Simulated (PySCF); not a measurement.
# Anisole (C₇H₈O): NMR shifts and electronic excitations in gas and solvents

Computed with PySCF 2.14.0, with density-fitted response routines of our own, on a single molecule, in the gas phase or a continuum. Atoms count from 0, in the outputs and in this text.

## (1) The starting structure

16 atoms, charge 0, multiplicity 1; geometry from: GFN2-xTB.

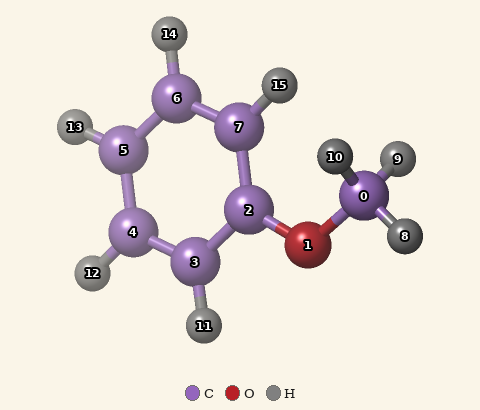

As it starts; carbon purple, oxygen red, hydrogen grey, atoms numbered.

## (2) Geometry optimisation at PBE0-D3(BJ)/def2-SVP

Job settings and geometry (Å):

```
{"job": {"xc": "PBE0", "basis": "def2-SVP", "d3": "d3bj", "grid": 1, "kind": "geom"}, "charge": 0, "multiplicity": 1}
C     -2.678492     0.143652    -0.211827
O     -1.599109    -0.563700    -0.770061
C     -0.339431    -0.285379    -0.328233
C      0.687188    -1.023631    -0.919261
C      1.997948    -0.819172    -0.543556
C      2.309965     0.124244     0.423673
C      1.294946     0.855890     1.009686
C     -0.026774     0.657904     0.643570
H     -3.570107    -0.240194    -0.705637
H     -2.759809    -0.030368     0.866376
H     -2.596483     1.219344    -0.400483
H      0.425908    -1.751910    -1.670964
H      2.781936    -1.399227    -1.007395
H      3.336319     0.285484     0.716525
H      1.525587     1.593415     1.764529
H     -0.797192     1.242590     1.121648
```

Run with:

```console
$ OMP_NUM_THREADS=1 python probes_run.py task.json out
```

The driver reads the jobs from task.json and runs them one after another.

**Question.** How long does this first job take on 1 thread of Intel Xeon Platinum 8488C, shared host, and how much memory does it need?

About 29 s, with a peak of 0.61 GiB.
